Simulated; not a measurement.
# Pair distribution of 84SiO₂–16PbO (mol %) glass

An 84SiO₂–16PbO (mol %) glass at 3.25 g/cm³. 122 atoms were held at 5000 K as a melt, then quenched to 300 K at 100 K/ps, with the pair potential of Pedone and co-workers (2006); then Pb took the place of Sr. After that cell and atoms were relaxed with PBE, which took the density from 3.44 to 3.25 g/cm³. g(r) compares the number of pairs at each distance with that of a uniform spread of atoms; distances are smeared by 0.09 Å. Other pairs aren't drawn.

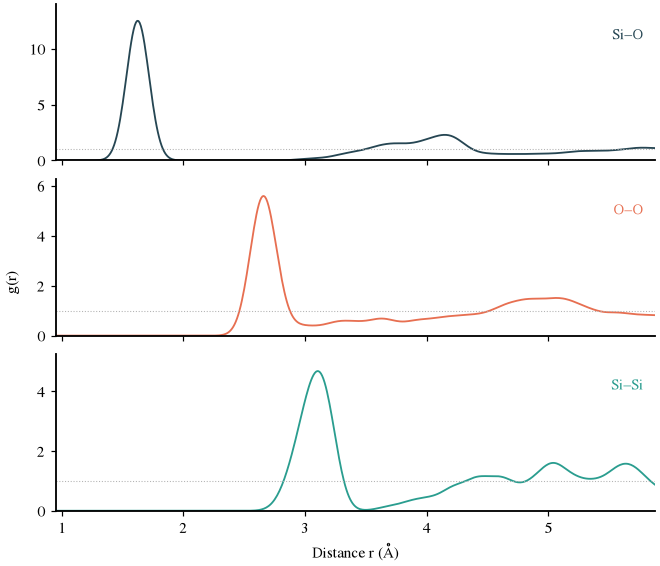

The Si–O bonds average 1.63 Å, with a spread of 0.02 Å, and no Si–O pair lies between 1.70 and 2.93 Å, so neighbours can be counted without a choice of cutoff: every Si atom has four. The first O–O peak is at 2.66 Å, 1.63 times the bond length; in a regular tetrahedron the edge is 1.63 times the distance from the centre to a corner. Beyond 5.9 Å, half the width of the box, the cell's own copies would show.

Values given without a source come from calculations.

Run time: 19 min on 4 threads of Arm Neoverse V1, shared host (cell relaxation, PBE, Si36Pb7O79, 122 atoms, k-mesh 1×1×1, cutoff 420 eV).
